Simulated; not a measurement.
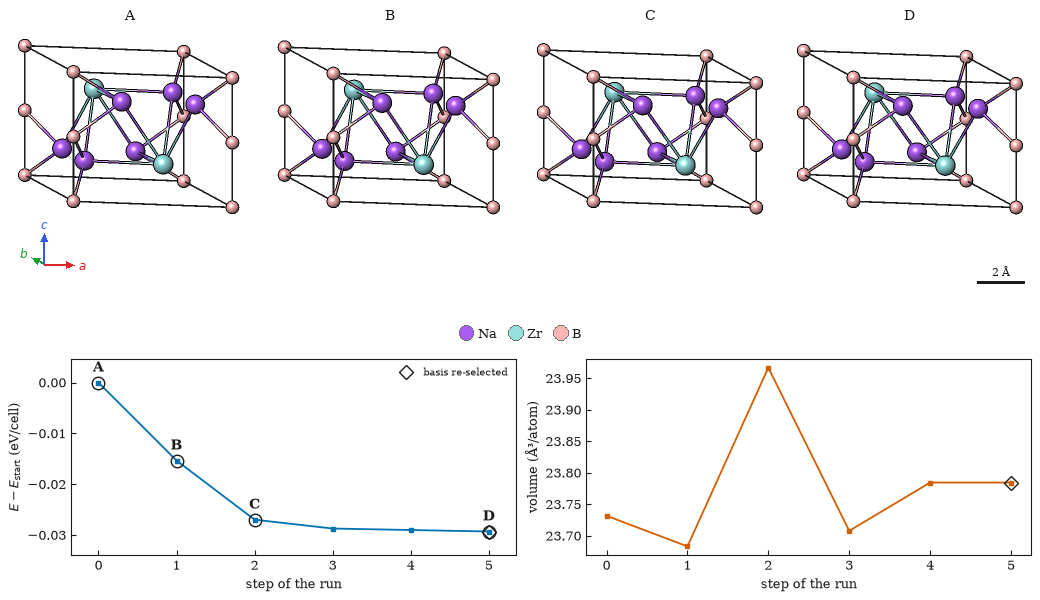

Frames of a relaxation of solid Na$_{3}$ZrB (built on the hexagonal perovskite (2H) type), marked on the history of the run. A ball-and-stick model of the cell of the calculation, seen slightly off an axis.

Case: hexagonal perovskite (2H) type (P6_3/mmc, No. 194).

Theory: DFT PBE, scalar-relativistic, plane waves, PAW. (plane-wave cutoff 420 eV; k-point mesh 6 × 6 × 8; occupations gaussian; smearing width 0.1 eV; no spin polarisation; cell and atoms relaxed; force threshold 0.01 eV/Å; at most 80 steps)

> Describe the path.

The atoms keep their places relative to the cell (all moves are under 0.005 Å). Cell: a = b 6.979 → 7.144 Å (+2.4 %), c 5.627 → 5.382 Å (−4.4 %). Volume +0.2 %. Among the contacts that change: Na–Zr 3.493 → 3.575 Å, Na–Na 3.225 → 3.301 Å, Na–Zr 3.374 → 3.298 Å, B–Na 2.584 → 2.594 Å. Bond angles that change, for instance: Zr–Na–Zr 113.0° → 109.4°, Zr–Na–B 90.5° → 94.1°, B–Na–B 66.0° → 62.5°. The space group stays P6_3/mmc (No. 194). The energy falls by 29.3 meV per cell of the calculation in 4 accepted moves (5 points after the start). The largest force component goes from 0.039 to 0.00066 eV/Å. Pressure: −0.02 GPa at the start and 0.00 GPa at the end. At 1 point the geometry stayed and the basis and grid were re-selected for the new cell (energy shift of 0.3 meV per cell of the calculation at most each time). The run took 94 s on 1 thread of Oxide Virtual Turin-like Processor (Zen 5) (shared host), peak memory 0.71 GiB. Energy changes below include the shifts from bases selected anew. From step 0 to 1: volume −0.2 %, energy −15.3 meV per cell of the calculation. From step 1 to 2: Na atoms move most (0.02 Å), volume +1.2 %, energy −11.6 meV per cell of the calculation. From step 2 to 5: volume −0.8 %, energy −2.3 meV per cell of the calculation.

```json
{"step": "0", "E − E(0), meV/atom": "0.00", "largest force component, eV/Å": "0.0391", "pressure, GPa": "-0.02", "volume, Å³/atom": "23.732", "note": ""}
{"step": "1", "E − E(0), meV/atom": "-1.53", "largest force component, eV/Å": "0.0064", "pressure, GPa": "0.02", "volume, Å³/atom": "23.683", "note": ""}
{"step": "2", "E − E(0), meV/atom": "-2.70", "largest force component, eV/Å": "0.0337", "pressure, GPa": "-0.15", "volume, Å³/atom": "23.967", "note": ""}
{"step": "3", "E − E(0), meV/atom": "-2.87", "largest force component, eV/Å": "0.0158", "pressure, GPa": "0.07", "volume, Å³/atom": "23.708", "note": ""}
{"step": "4", "E − E(0), meV/atom": "-2.90", "largest force component, eV/Å": "0.0007", "pressure, GPa": "0.00", "volume, Å³/atom": "23.785", "note": ""}
{"step": "5", "E − E(0), meV/atom": "-2.93", "largest force component, eV/Å": "0.0007", "pressure, GPa": "0.00", "volume, Å³/atom": "23.785", "note": "same geometry, new basis"}
```
